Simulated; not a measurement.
## Electronic structure of C₂H₅Al₂ (doublet) in real space

```yaml
atoms:
  - { symbol: C, position_ang: [-0.8166, 2.1395, -2.6129] }
  - { symbol: C, position_ang: [0.6186, -0.3557, -2.7232] }
  - { symbol: Al, position_ang: [1.0239, 1.5213, -2.2948] }
  - { symbol: Al, position_ang: [-1.0023, 0.4137, -3.6029] }
  - { symbol: H, position_ang: [-1.4082, 1.9382, -1.6899] }
  - { symbol: H, position_ang: [-1.1171, 3.1335, -2.9732] }
  - { symbol: H, position_ang: [2.3988, 2.3041, -2.1134] }
  - { symbol: H, position_ang: [1.3115, -1.0889, -3.1597] }
  - { symbol: H, position_ang: [0.1821, -0.8266, -1.8122] }
```

Geometry: PBE0-D3(BJ)/def2-SVP.

Theory: isolated molecule in a Gaussian basis; Kohn-Sham density functional theory, functional PBE0.

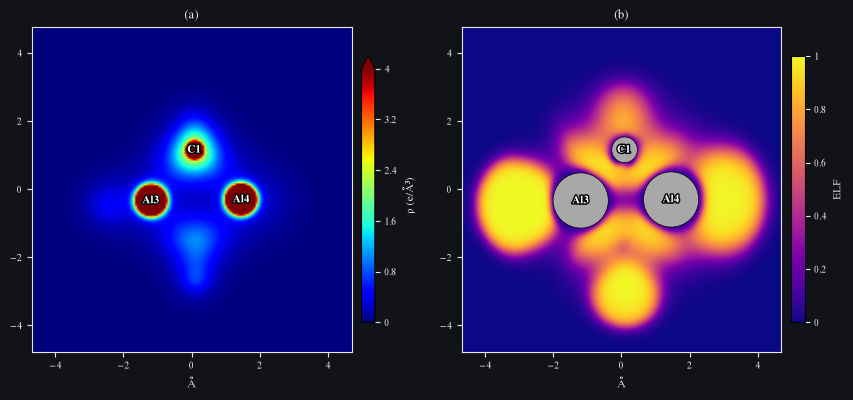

Figure 1. (a) electron density; (b) ELF on the plane of atoms Al3, C1 and Al4. Grey discs cover the atomic cores in the ELF map.

Q: Describe what can be read from this map.

A:
- Atoms in the plane: C and Al.
- C–Al (1.97 Å): the density is about 0.67 e/Å³ at the midpoint; the ELF peaks at about 0.95 between the atoms (a polar covalent bond).
- Al–Al (2.65 Å): the density is about 0.28 e/Å³ at the midpoint; the ELF is about 0.30 at the midpoint.

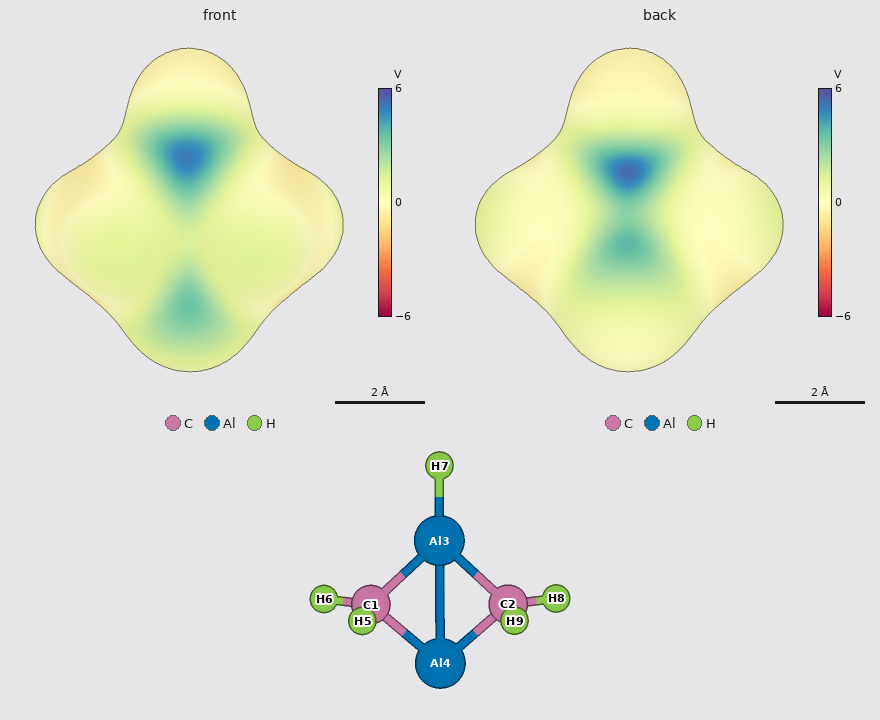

Figure 2. The electrostatic potential painted on the density surface at 0.004 e/bohr³, seen from the front and from behind; the colour scale runs from red (negative) to blue (positive). The bare structure is drawn below in the same view.

Q: Describe the electrostatic potential map.

A: The most negative region (about −0.6 V) lies over C1 and C2, the most positive (about +5.0 V) over Al3.

Q: How polar is the molecule by this calculation?

A: Its dipole moment is 0.48 D.

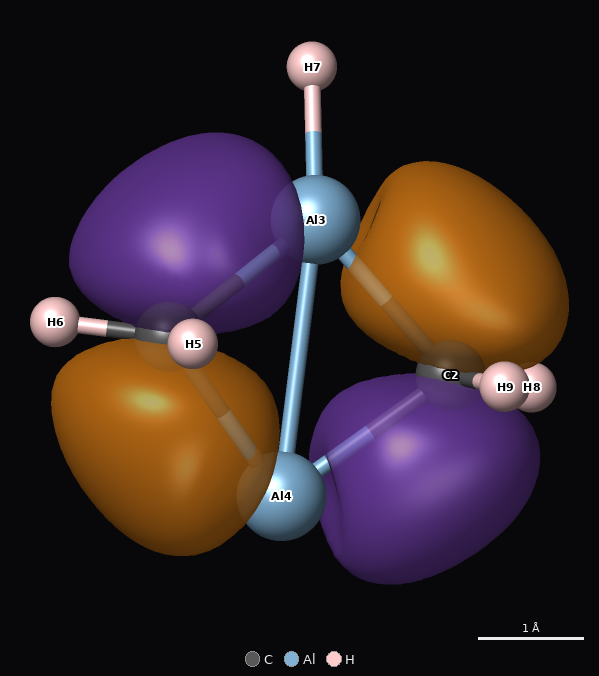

Figure 3. The HOMO−1 (α) at ±0.1 Å⁻³ᐟ² (orange and purple are the two phases), seen at a tilt.

Q: What is the character of this orbital?

A: It lies mainly on C1 (about 30 %), C2 (about 30 %), Al4 (about 15 %) and Al3 (about 15 %). Its energy is −7.00 eV.

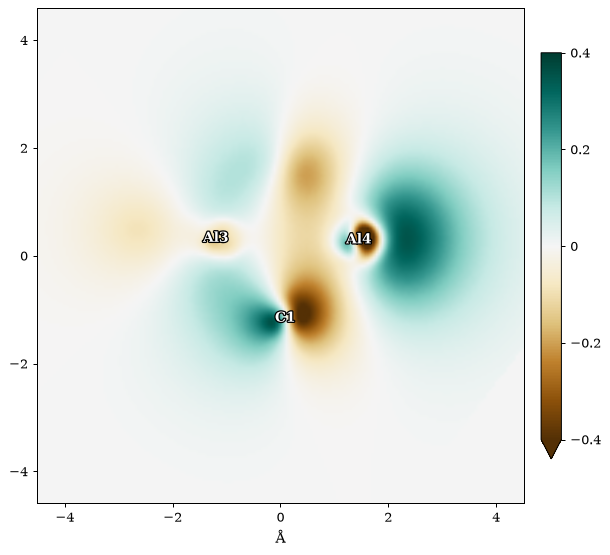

Figure 4. The HOMO (α) on the plane of atoms C1, Al3 and Al4 (values in Å⁻³ᐟ²; the overall sign is arbitrary).

Q: Describe this orbital and give its energy.

A: By Hirshfeld shares it lies mainly on Al4 (about 60 %), C1 (about 10 %), C2 (about 10 %) and Al3 (about 10 %). Its energy is −5.18 eV.

Cost: the run behind this (9 atoms in its input) took 9.6 s of wall time on 2 threads of Arm Neoverse V2. The command was `dft run input.yaml --threads 2 --pin off --max-ram 4350MiB --events-out events.jsonl --progress --plain --runs-dir runs`. The host was shared, and the program was a development build.
